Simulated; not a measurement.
Run report: Al₁₈HCl, geometry relaxation (part 1 of 2)

System: Al₁₈HCl (slab, 20 atoms in the cell).
Method: DFT PBE-D3(BJ), scalar-relativistic, plane waves, PAW, no spin polarisation.

The input holds or restrains some coordinates. It belongs to a series of runs on one base structure; here: end point A relaxed.

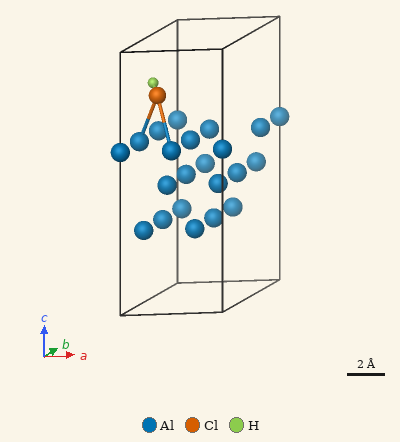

**Figure 1.** The input geometry (ball-and-stick view of the cell of the calculation, with the vacuum cut short, seen slightly off an axis). An atom can appear more than once, as a periodic image.

## Key numbers

| quantity | value |
| --- | --- |
| outcome | converged under the restraints of the input |
| electrons treated | 62 |
| free energy | −10771.6878 eV |
| Fermi energy | 1.306 eV |
| final volume | 668.05 Å³ |
| largest force (length of the vector) at the end, held atoms and coordinates included | 0.021 eV/Å |
| hardware | 1 thread of Arm Neoverse V2, 24 GiB of memory available, shared host |
| wall time | 2.8 min |
| peak memory | 0.67 GiB |

## The input
```yaml
crystal:
  lattice:
    - [5.727565, 0.0, 0.0]
    - [4.295674, 7.440325, 0.0]
    - [0.0, 0.0, 15.676537]
  atoms:
    - { symbol: Al, position: [0.1666667, 0.1111111, 0.0637896] }
    - { symbol: Al, position: [0.6666667, 0.1111111, 0.0637896] }
    - { symbol: Al, position: [0.1666667, 0.4444444, 0.0637896] }
    - { symbol: Al, position: [0.6666667, 0.4444444, 0.0637896] }
    - { symbol: Al, position: [0.1666667, 0.7777778, 0.0637896] }
    - { symbol: Al, position: [0.6666667, 0.7777778, 0.0637896] }
    - { symbol: Al, position: [-0.1666667, 0.2222222, 0.2129468] }
    - { symbol: Al, position: [0.3333333, 0.2222222, 0.2129468] }
    - { symbol: Al, position: [-0.1666667, 0.5555556, 0.2129468] }
    - { symbol: Al, position: [0.3333333, 0.5555556, 0.2129468] }
    - { symbol: Al, position: [-0.1666667, 0.8888889, 0.2129468] }
    - { symbol: Al, position: [0.3333333, 0.8888889, 0.2129468] }
    - { symbol: Al, position: [0.0, 0.0, 0.362104] }
    - { symbol: Al, position: [0.5, 0.0, 0.362104] }
    - { symbol: Al, position: [0.0, 0.3333333, 0.362104] }
    - { symbol: Al, position: [0.5, 0.3333333, 0.362104] }
    - { symbol: Al, position: [0.0, 0.6666667, 0.362104] }
    - { symbol: Al, position: [0.5, 0.6666667, 0.362104] }
    - { symbol: Cl, position: [0.2642493, 0.1762283, 0.5451802] }
    - { symbol: H, position: [0.1321778, 0.3372774, 0.5738855] }
basis:
  ecutwfc: 420.0
kpoints:
  mp_grid: { grid: [3, 2, 1] }
hamiltonian:
  xc: pbe
  dispersion: d3bj
scf:
  occupations: { method: gaussian, width: 0.15 }
  lower_state_search: "off"
relax:
  f_tol: 0.03
  max_steps: 60
  adjacent_minimum: "off"
  constraints: [{ sites: [0, 1, 2, 3, 4, 5] }]
```

Launch command:
```bash
dft run input.yaml --threads 1 --pin off --max-ram 3072MiB --backend cpu --events-out ev --progress --plain --runs-dir out
```

## Log
```
Engine: dft, aarch64-unknown-linux-gnu
Pseudopotentials: kind: paw
Pseudopotential: Al, paw, valence charge 3, recommended cutoff 420 eV (normal), Al.paw
Pseudopotential: Cl, paw, valence charge 7, recommended cutoff 420 eV (normal), Cl.paw
Pseudopotential: H, paw, valence charge 1, recommended cutoff 420 eV (normal), H.paw
Functional definition: PBE
  parameter kappa = 0.804
  parameter beta = 0.06672455060314922
  exchange = pbe_x(kappa = kappa, mu = beta*pi^2/3)
  correlation = pbe_c(beta = beta)
Crystal: 20 atoms, lattice volume = 668.055 Å³
Basis set: ecut = 420 eV, 13083 PW (Γ), exchange–correlation on 80×120×216 points (8 copies of the dense FFT grid, shifted against one another)
Bands: 51, of which v1, the nominal top of the filled ones, is band 31 counted from 1 (30 counted from 0)
Symmetry: 1 space group operations
Space group: P1 (ITA 1), of the structure as read, at distance tolerance 8.7e-5 Å
k-points: 4 of 6 (time reversal used)
Non-local potential: Al, projectors of the file, l = 0: 2, l = 1: 2, l = 2: 1
Non-local potential: Cl, projectors of the file, l = 0: 2, l = 1: 2, l = 2: 2
Non-local potential: H, projectors of the file, l = 0: 2, l = 1: 1
PAW form: soft (Blöchl's): semilocal exchange-correlation on the pseudo side does not see the compensation charge
PAW one-centre angular grid: Al, 110 points (default); XC on 64 Gauss nodes
PAW one-centre angular grid: Cl, 110 points (default); XC on 64 Gauss nodes
PAW one-centre angular grid: H, 110 points (default); XC on 64 Gauss nodes
Initial density: superposition of atomic densities (neutral atoms: chi_scale 0, normalization atom), corrected by the library's trained network
Initial wavefunctions: pseudopotential atomic-orbital guess
Functional: x = pbe(κ = 0.804, μ = 0.2195149727645171), c = pbe(β = 0.06672455060314922)
SCF iter   1: F=—  HF=-10771.484984 eV  |F-HF|=—  |Δ(HF+E_count)|=         —  Δρ=2.32e-3  dr2=1.45e-1  ethr=1.77e-3  ⟨swp⟩=15.2  Hψ=1382  notcnv=0
preconditioner: auto → LDOS  [metal: Δε(μ)=0.125 eV  Ē_g=6.355 eV  σ=0.150 eV  W_gap=0.43  n_scr=70 (ndim 8)  ℏωp=11.1 eV  f_vac=0.344  D(μ)=15.31/eV (n_scr^D=94)  β→1.0]
SCF iter   2: F=—  HF=-10771.444650 eV  |F-HF|=—  |Δ(HF+E_count)|=   4.03e-2  Δρ=1.07e-3  dr2=2.33e-2  ethr=2.34e-4  ⟨swp⟩=2.0  Hψ=353  notcnv=0  defer=12
SCF iter   3: F=—  HF=-10771.444743 eV  |F-HF|=—  |Δ(HF+E_count)|=   9.25e-5  Δρ=4.32e-4  dr2=3.00e-3  ethr=3.75e-5  ⟨swp⟩=2.0  Hψ=281  notcnv=0  defer=12
SCF iter   4: F=—  HF=-10771.444432 eV  |F-HF|=—  |Δ(HF+E_count)|=   3.11e-4  Δρ=1.89e-4  dr2=7.16e-4  ethr=4.85e-6  ⟨swp⟩=2.2  Hψ=277  notcnv=0  defer=12
SCF iter   5: F=—  HF=-10771.444319 eV  |F-HF|=—  |Δ(HF+E_count)|=   1.13e-4  Δρ=8.21e-5  dr2=1.48e-4  ethr=1.15e-6  ⟨swp⟩=2.0  Hψ=286  notcnv=0  defer=11
SCF iter   6: F=-10771.444285 eV  HF=-10771.444301 eV  |F-HF|=1.69e-5  |Δ(HF+E_count)|=   1.74e-5  Δρ=1.77e-5  dr2=1.94e-5  ethr=3.63e-8  ⟨swp⟩=3.0  Hψ=783  notcnv=0
SCF 1 converged in 6 iterations: F = -10771.444285 eV  dr2 = 1.94e-5
  greatest PAW one-centre occupation: 0.910 electrons in one spin orbital (limit 2), on the Cl atom at site 18 (counted from 0), in its partial waves of l = 0
relax step   1: F+E_penalty+E_count = -10771.44428459 eV  Δ(F+E_penalty+E_count) = +0.000e0 eV  max|allowed force component| = 3.495e-1 eV/Å  Δτ_max = 0.0000 Å  (6 SCF iters, dr2 threshold 2.25e-5 eV, accepted)
Initial density: handed on by an earlier stage of this run
Initial wavefunctions: those handed on with the density
iter 1 solved again at ethr=9.87e-5 eV; its pass at ethr=3.10e-3 eV (dr2=6.12e-2 eV) is discarded
SCF iter   1: F=—  HF=-10771.539929 eV  |F-HF|=—  |Δ(HF+E_count)|=         —  Δρ=4.50e-3  dr2=6.10e-2  ethr=9.87e-5  ⟨swp⟩=2.0  Hψ=761  notcnv=0  defer=35
preconditioner: auto → LDOS  [metal: Δε(μ)=0.113 eV  Ē_g=6.351 eV  σ=0.150 eV  W_gap=0.40  n_scr=70 (ndim 8)  ℏωp=11.1 eV  f_vac=0.343  D(μ)=17.80/eV (n_scr^D=108)  β→1.0]
SCF iter   2: F=—  HF=-10771.530729 eV  |F-HF|=—  |Δ(HF+E_count)|=   9.20e-3  Δρ=1.21e-3  dr2=1.25e-2  ethr=9.84e-5  ⟨swp⟩=2.0  Hψ=232  notcnv=0  defer=35
SCF iter   3: F=—  HF=-10771.527759 eV  |F-HF|=—  |Δ(HF+E_count)|=   2.97e-3  Δρ=5.82e-4  dr2=3.88e-3  ethr=2.02e-5  ⟨swp⟩=3.0  Hψ=261  notcnv=0  defer=35
SCF iter   4: F=—  HF=-10771.526866 eV  |F-HF|=—  |Δ(HF+E_count)|=   8.93e-4  Δρ=1.27e-4  dr2=3.73e-4  ethr=6.26e-6  ⟨swp⟩=2.0  Hψ=270  notcnv=0  defer=35
SCF iter   5: F=—  HF=-10771.526835 eV  |F-HF|=—  |Δ(HF+E_count)|=   3.10e-5  Δρ=4.65e-5  dr2=8.31e-5  ethr=6.02e-7  ⟨swp⟩=2.0  Hψ=257  notcnv=0  defer=35
SCF iter   6: F=—  HF=-10771.526828 eV  |F-HF|=—  |Δ(HF+E_count)|=   6.29e-6  Δρ=2.13e-5  dr2=2.33e-5  ethr=1.34e-7  ⟨swp⟩=2.2  Hψ=261  notcnv=0  defer=35
SCF iter   7: F=-10771.526823 eV  HF=-10771.526826 eV  |F-HF|=2.82e-6  |Δ(HF+E_count)|=   2.13e-6  Δρ=7.78e-6  dr2=3.28e-6  ethr=1.23e-8  ⟨swp⟩=4.0  Hψ=611  notcnv=0
SCF 2 converged in 7 iterations: F = -10771.526823 eV  dr2 = 3.28e-6
  greatest PAW one-centre occupation: 0.909 electrons in one spin orbital (limit 2), on the Cl atom at site 18 (counted from 0), in its partial waves of l = 0
relax step   2: F+E_penalty+E_count = -10771.52682332 eV  Δ(F+E_penalty+E_count) = -8.254e-2 eV  max|allowed force component| = 2.951e-1 eV/Å  Δτ_max = 0.1972 Å  (7 SCF iters, dr2 threshold 7.63e-6 eV, accepted)
SCF iter   1: F=—  HF=-10771.573974 eV  |F-HF|=—  |Δ(HF+E_count)|=         —  Δρ=4.15e-3  dr2=4.78e-2  ethr=8.89e-4  ⟨swp⟩=4.0  Hψ=510  notcnv=0  defer=29
preconditioner: auto → LDOS  [metal: Δε(μ)=0.114 eV  Ē_g=6.342 eV  σ=0.150 eV  W_gap=0.40  n_scr=70 (ndim 8)  ℏωp=11.1 eV  f_vac=0.340  D(μ)=17.75/eV (n_scr^D=106)  β→1.0]
SCF iter   2: F=—  HF=-10771.564557 eV  |F-HF|=—  |Δ(HF+E_count)|=   9.42e-3  Δρ=7.63e-4  dr2=3.74e-3  ethr=7.71e-5  ⟨swp⟩=2.0  Hψ=312  notcnv=0  defer=29
SCF iter   3: F=—  HF=-10771.563806 eV  |F-HF|=—  |Δ(HF+E_count)|=   7.51e-4  Δρ=3.32e-4  dr2=1.11e-3  ethr=6.04e-6  ⟨swp⟩=3.0  Hψ=265  notcnv=0  defer=29
SCF iter   4: F=—  HF=-10771.563449 eV  |F-HF|=—  |Δ(HF+E_count)|=   3.57e-4  Δρ=4.25e-5  dr2=2.60e-5  ethr=1.80e-6  ⟨swp⟩=2.2  Hψ=233  notcnv=0  defer=29
SCF iter   5: F=—  HF=-10771.563448 eV  |F-HF|=—  |Δ(HF+E_count)|=   1.04e-6  Δρ=1.68e-5  dr2=7.17e-6  ethr=8.78e-9  ⟨swp⟩=5.0  Hψ=737  notcnv=0
SCF iter   6: F=-10771.563446 eV  HF=-10771.563448 eV  |F-HF|=1.90e-6  |Δ(HF+E_count)|=   4.07e-8  Δρ=8.00e-6  dr2=2.28e-6  ethr=8.78e-9  ⟨swp⟩=4.0  Hψ=597  notcnv=0
SCF 3 converged in 6 iterations: F = -10771.563446 eV  dr2 = 2.28e-6
  greatest PAW one-centre occupation: 0.908 electrons in one spin orbital (limit 2), on the Cl atom at site 18 (counted from 0), in its partial waves of l = 0
[...]
relax step   3: F+E_penalty+E_count = -10771.56344645 eV  Δ(F+E_penalty+E_count) = -3.662e-2 eV  max|allowed force component| = 2.662e-1 eV/Å  Δτ_max = 0.2000 Å  (6 SCF iters, dr2 threshold 5.44e-6 eV, accepted)
preconditioner: auto → LDOS  [metal: Δε(μ)=0.106 eV  Ē_g=6.330 eV  σ=0.150 eV  W_gap=0.37  n_scr=70 (ndim 8)  ℏωp=11.1 eV  f_vac=0.336  D(μ)=17.64/eV (n_scr^D=106)  β→1.0]
relax step   4: F+E_penalty+E_count = -10771.58704763 eV  Δ(F+E_penalty+E_count) = -2.360e-2 eV  max|allowed force component| = 1.501e-1 eV/Å  Δτ_max = 0.2000 Å  (6 SCF iters, dr2 threshold 5.05e-5 eV, accepted)
preconditioner: auto → LDOS  [metal: Δε(μ)=0.090 eV  Ē_g=6.320 eV  σ=0.150 eV  W_gap=0.31  n_scr=70 (ndim 8)  ℏωp=11.1 eV  f_vac=0.334  D(μ)=17.58/eV (n_scr^D=106)  β→1.0]
relax step   5: F+E_penalty+E_count = -10771.60019829 eV  Δ(F+E_penalty+E_count) = -1.315e-2 eV  max|allowed force component| = 5.250e-2 eV/Å  Δτ_max = 0.2000 Å  (7 SCF iters, dr2 threshold 7.16e-6 eV, accepted)
preconditioner: auto → LDOS  [metal: Δε(μ)=0.091 eV  Ē_g=6.316 eV  σ=0.150 eV  W_gap=0.32  n_scr=70 (ndim 8)  ℏωp=11.1 eV  f_vac=0.333  D(μ)=17.66/eV (n_scr^D=106)  β→1.0]
relax step   6: F+E_penalty+E_count = -10771.60213824 eV  Δ(F+E_penalty+E_count) = -1.940e-3 eV  max|allowed force component| = 7.572e-2 eV/Å  Δτ_max = 0.0356 Å  (8 SCF iters, accepted)
preconditioner: auto → LDOS  [metal: Δε(μ)=0.001 eV  Ē_g=6.291 eV  σ=0.150 eV  W_gap=0.00  n_scr=70 (ndim 8)  ℏωp=11.1 eV  f_vac=0.333  D(μ)=17.45/eV (n_scr^D=102)  β→1.0]
  greatest PAW one-centre occupation: 0.907 electrons in one spin orbital (limit 2), on the Cl atom at site 18 (counted from 0), in its partial waves of l = 0
relax step   7: F+E_penalty+E_count = -10771.60105735 eV  Δ(F+E_penalty+E_count) = +1.081e-3 eV  max|allowed force component| = 7.990e-1 eV/Å  Δτ_max = 0.1998 Å  (9 SCF iters, rejected (line search))
preconditioner: auto → LDOS  [metal: Δε(μ)=0.088 eV  Ē_g=6.312 eV  σ=0.150 eV  W_gap=0.30  n_scr=70 (ndim 8)  ℏωp=11.1 eV  f_vac=0.333  D(μ)=17.64/eV (n_scr^D=106)  β→1.0]
relax step   8: F+E_penalty+E_count = -10771.60840525 eV  Δ(F+E_penalty+E_count) = -6.267e-3 eV  max|allowed force component| = 6.850e-2 eV/Å  Δτ_max = 0.0999 Å  (9 SCF iters, accepted)
preconditioner: auto → LDOS  [metal: Δε(μ)=0.078 eV  Ē_g=6.307 eV  σ=0.150 eV  W_gap=0.27  n_scr=70 (ndim 8)  ℏωp=11.1 eV  f_vac=0.333  D(μ)=17.52/eV (n_scr^D=106)  β→1.0]
relax step   9: F+E_penalty+E_count = -10771.61468111 eV  Δ(F+E_penalty+E_count) = -6.276e-3 eV  max|allowed force component| = 1.949e-1 eV/Å  Δτ_max = 0.0975 Å  (7 SCF iters, dr2 threshold 3.84e-6 eV, accepted)
preconditioner: auto → LDOS  [metal: Δε(μ)=0.002 eV  Ē_g=6.300 eV  σ=0.150 eV  W_gap=0.01  n_scr=70 (ndim 8)  ℏωp=11.1 eV  f_vac=0.334  D(μ)=17.46/eV (n_scr^D=106)  β→1.0]
relax step  10: F+E_penalty+E_count = -10771.62382494 eV  Δ(F+E_penalty+E_count) = -9.144e-3 eV  max|allowed force component| = 3.295e-1 eV/Å  Δτ_max = 0.1476 Å  (5 SCF iters, dr2 threshold 3.11e-5 eV, accepted)
preconditioner: auto → LDOS  [metal: Δε(μ)=0.001 eV  Ē_g=6.302 eV  σ=0.150 eV  W_gap=0.00  n_scr=70 (ndim 8)  ℏωp=11.1 eV  f_vac=0.335  D(μ)=17.50/eV (n_scr^D=106)  β→1.0]
relax step  11: F+E_penalty+E_count = -10771.64001799 eV  Δ(F+E_penalty+E_count) = -1.619e-2 eV  max|allowed force component| = 1.635e-1 eV/Å  Δτ_max = 0.2000 Å  (5 SCF iters, dr2 threshold 1.00e-4 eV, accepted)
preconditioner: auto → LDOS  [metal: Δε(μ)=0.170 eV  Ē_g=6.294 eV  σ=0.150 eV  W_gap=0.45  n_scr=70 (ndim 8)  ℏωp=11.1 eV  f_vac=0.337  D(μ)=17.40/eV (n_scr^D=102)  β→1.0]
relax step  12: F+E_penalty+E_count = -10771.65399296 eV  Δ(F+E_penalty+E_count) = -1.397e-2 eV  max|allowed force component| = 2.576e-1 eV/Å  Δτ_max = 0.1934 Å  (5 SCF iters, dr2 threshold 6.57e-6 eV, accepted)
preconditioner: auto → LDOS  [metal: Δε(μ)=0.010 eV  Ē_g=6.298 eV  σ=0.150 eV  W_gap=0.04  n_scr=70 (ndim 8)  ℏωp=11.1 eV  f_vac=0.338  D(μ)=17.46/eV (n_scr^D=106)  β→1.0]
relax step  13: F+E_penalty+E_count = -10771.67002353 eV  Δ(F+E_penalty+E_count) = -1.603e-2 eV  max|allowed force component| = 1.120e-1 eV/Å  Δτ_max = 0.2000 Å  (5 SCF iters, dr2 threshold 1.63e-5 eV, accepted)
preconditioner: auto → LDOS  [metal: Δε(μ)=0.005 eV  Ē_g=6.297 eV  σ=0.150 eV  W_gap=0.02  n_scr=70 (ndim 8)  ℏωp=11.1 eV  f_vac=0.339  D(μ)=17.44/eV (n_scr^D=102)  β→1.0]
relax step  14: F+E_penalty+E_count = -10771.68158764 eV  Δ(F+E_penalty+E_count) = -1.156e-2 eV  max|allowed force component| = 5.220e-2 eV/Å  Δτ_max = 0.2000 Å  (6 SCF iters, dr2 threshold 2.37e-6 eV, accepted)
preconditioner: auto → LDOS  [metal: Δε(μ)=0.012 eV  Ē_g=6.298 eV  σ=0.150 eV  W_gap=0.04  n_scr=70 (ndim 8)  ℏωp=11.1 eV  f_vac=0.339  D(μ)=17.48/eV (n_scr^D=106)  β→1.0]
relax step  15: F+E_penalty+E_count = -10771.68688612 eV  Δ(F+E_penalty+E_count) = -5.298e-3 eV  max|allowed force component| = 1.390e-2 eV/Å  Δτ_max = 0.1999 Å  (8 SCF iters, accepted)
preconditioner: auto → LDOS  [metal: Δε(μ)=0.021 eV  Ē_g=6.274 eV  σ=0.150 eV  W_gap=0.08  n_scr=70 (ndim 8)  ℏωp=11.1 eV  f_vac=0.338  D(μ)=17.50/eV (n_scr^D=106)  β→1.0]
relax step  16: F+E_penalty+E_count = -10771.63324531 eV  Δ(F+E_penalty+E_count) = +5.364e-2 eV  max|allowed force component| = 1.362e0 eV/Å  Δτ_max = 0.1958 Å  (8 SCF iters, rejected (line search))
preconditioner: auto → LDOS  [metal: Δε(μ)=0.009 eV  Ē_g=6.290 eV  σ=0.150 eV  W_gap=0.04  n_scr=70 (ndim 8)  ℏωp=11.1 eV  f_vac=0.338  D(μ)=17.39/eV (n_scr^D=102)  β→1.0]
relax step  17: F+E_penalty+E_count = -10771.68714790 eV  Δ(F+E_penalty+E_count) = -2.618e-4 eV  max|allowed force component| = 5.622e-2 eV/Å  Δτ_max = 0.0334 Å  (8 SCF iters, accepted)
preconditioner: auto → LDOS  [metal: Δε(μ)=0.016 eV  Ē_g=6.295 eV  σ=0.150 eV  W_gap=0.06  n_scr=70 (ndim 8)  ℏωp=11.1 eV  f_vac=0.338  D(μ)=17.37/eV (n_scr^D=102)  β→1.0]
relax step  18: F+E_penalty+E_count = -10771.68706195 eV  Δ(F+E_penalty+E_count) = +8.595e-5 eV  max|allowed force component| = 3.106e-2 eV/Å  Δτ_max = 0.0825 Å  (8 SCF iters, rejected (line search))
preconditioner: auto → LDOS  [metal: Δε(μ)=0.013 eV  Ē_g=6.295 eV  σ=0.150 eV  W_gap=0.05  n_scr=70 (ndim 8)  ℏωp=11.1 eV  f_vac=0.338  D(μ)=17.45/eV (n_scr^D=102)  β→1.0]
relax step  19: F+E_penalty+E_count = -10771.68752778 eV  Δ(F+E_penalty+E_count) = -3.799e-4 eV  max|allowed force component| = 2.069e-2 eV/Å  Δτ_max = 0.0402 Å  (8 SCF iters, accepted)
preconditioner: auto → LDOS  [metal: Δε(μ)=0.015 eV  Ē_g=6.295 eV  σ=0.150 eV  W_gap=0.06  n_scr=70 (ndim 8)  ℏωp=11.1 eV  f_vac=0.338  D(μ)=17.42/eV (n_scr^D=102)  β→1.0]
relax step  20: F+E_penalty+E_count = -10771.68773578 eV  Δ(F+E_penalty+E_count) = -2.080e-4 eV  max|allowed force component| = 1.417e-2 eV/Å  Δτ_max = 0.0488 Å  (7 SCF iters, accepted)
preconditioner: auto → LDOS  [metal: Δε(μ)=0.016 eV  Ē_g=6.295 eV  σ=0.150 eV  W_gap=0.06  n_scr=70 (ndim 8)  ℏωp=11.1 eV  f_vac=0.338  D(μ)=17.42/eV (n_scr^D=102)  β→1.0]
relax step  21: F+E_penalty+E_count = -10771.68781230 eV  Δ(F+E_penalty+E_count) = -7.652e-5 eV  max|allowed force component| = 6.274e-3 eV/Å  Δτ_max = 0.0367 Å  (6 SCF iters, accepted)
```
